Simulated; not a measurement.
# BeBrF: what a guessed cell relaxes into

Aim: relax a trial structure of BeBrF and see where it ends.

Method: DFT PBE, scalar-relativistic, plane waves, PAW.

## 1. Starting point

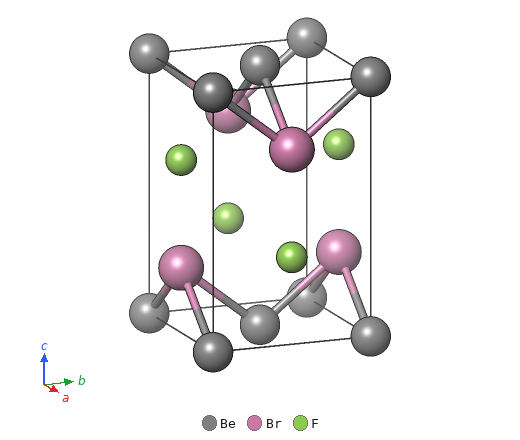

Start, viewed slightly off an axis; beryllium grey, bromine pink, fluorine green. Atoms on the faces are drawn again on the opposite ones.

Structure file:

```xyz
6
Lattice="3.9484 0.0000 0.0000 0.0000 3.9484 0.0000 0.0000 0.0000 6.2182" Properties=species:S:1:pos:R:3 pbc="T T T"
Be    0.0000    0.0000    0.0000
Be    1.9742    1.9742    0.0000
Br    1.9742    0.0000    1.5545
Br    0.0000    1.9742    4.6636
F     1.9742    0.0000    4.1351
F     0.0000    1.9742    2.0831
```

A structure generator made this guess: species swapped into a database cell of MgCuAs (P4/nmm, No. 129), with Br on the Mg sites, Be on the Cu sites and F on the As sites. Lengths come from tabulated atomic sizes and are only a guess.

## 2. Probe: one point on a coarse mesh

The input, input.yaml:

```yaml
crystal:
  lattice:
    - [3.94841972, 0.0, 0.0]
    - [0.0, 3.94841972, 0.0]
    - [0.0, 0.0, 6.21818786]
  atoms:
    - { symbol: Be, position: [0.0, 0.0, 0.0] }
    - { symbol: Be, position: [0.5, 0.5, 0.0] }
    - { symbol: Br, position: [0.5, 0.0, 0.25] }
    - { symbol: Br, position: [0.0, 0.5, 0.75] }
    - { symbol: F, position: [0.5, 0.0, 0.66500002] }
    - { symbol: F, position: [0.0, 0.5, 0.33499998] }
basis:
  ecutwfc: 420
kpoints:
  mp_grid: { grid: [4, 4, 4] }
hamiltonian:
  xc: pbe
scf:
  occupations: { method: gaussian, width: 0.1 }
  lower_state_search: "off"
output:
  forces: true
  stress: true
  eigenvalues: true
```

Command:

```sh
> dft run input.yaml --threads 1 --pin off --max-ram 2048MiB --backend cpu --events-out ev --progress --plain --runs-dir out
```

What it wrote (excerpt; [...] marks lines left out):

```text
[...]
SCF converged after 7 iterations
Free energy (F): -7366.679260 eV
[...]
E sigma→0 (E₀):  -7366.679260 eV
Fermi energy:    4.715093 eV
[...]
--- Forces (eV/Å), atoms counted from 1 ---
  atom   1  Be     0.00000000     0.00000000    -0.00000000
  atom   2  Be     0.00000000     0.00000000     0.00000000
  atom   3  Br     0.00000000     0.00000000    -2.90168599
  atom   4  Br     0.00000000     0.00000000     2.90168599
  atom   5  F      0.00000000     0.00000000     1.03116455
  atom   6  F      0.00000000     0.00000000    -1.03116455
[...]
--- Stress (GPa, compression-positive) ---
       -5.579626       0.000000       0.000000
        0.000000      -5.579626       0.000000
        0.000000       0.000000     -17.293540
  P = ⅓ Tr σ = -9.4843 GPa (-94.843 kbar)
--- Band table (eV; the first three rows and the last of 18) ---
  k-point 0: bands = ["-16.0868", "-15.8949", "-11.7510", "-11.5554", "-2.2611", "-0.4356", "-0.4356", "0.6558", "0.8732", "0.8732", "2.6988", "3.0909", "3.1907", "3.1907", "3.2481", "3.2481", "5.8599", "6.3827", "7.4140", "7.4140", "7.6763"]
[...]
```

Wall time 2.8 s (1 thread of Arm Neoverse V1, shared host); peak memory 0.33 GiB.

Read-out: pressure -9.5 GPa, largest force 2.90 eV/Å, gap on this mesh 2.29 eV. A guess like this is first relaxed loosely on the coarse mesh.

(Part 1 of 4 ends here.)
